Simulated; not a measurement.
# The crystal structure of LaP

LaP in the cubic space group Pm3̄m, a = 3.588 Å. Cell and atoms were relaxed with PBEsol.

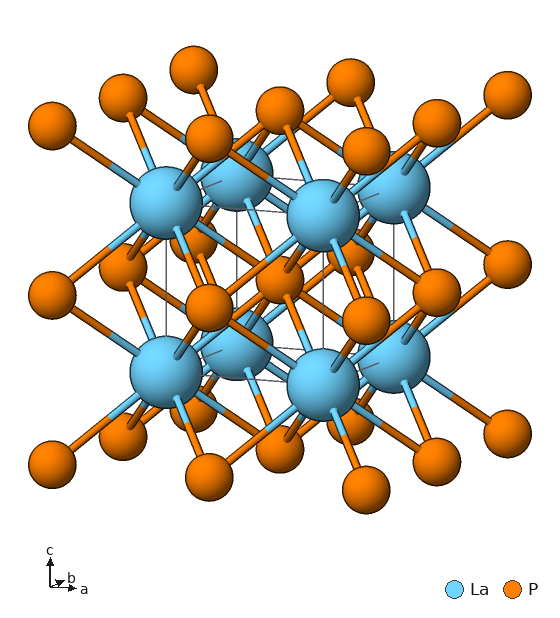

Atoms beyond the cell are drawn where they complete the neighbours of those inside.

## Read from the plot

1. By how many P atoms is La surrounded, and in which shape?
2. And seen from P: to which atoms is it bound?
3. Which formula do these two numbers give?

## Answers

1. Eight P, at the corners of a regular cube, 3.11 Å away.
2. To eight La.
3. Each La has 8 bonds to P and each P has 8 to La, so there is 8/8 = 1 P for each La: LaP.

The structure was constructed for the calculation and doesn't come from an experiment.

Run time: 12 s on 2 threads of Arm Neoverse V1, shared host (cell relaxation, PBEsol, LaP, 2 atoms, k-mesh 12×12×12, cutoff 420 eV).
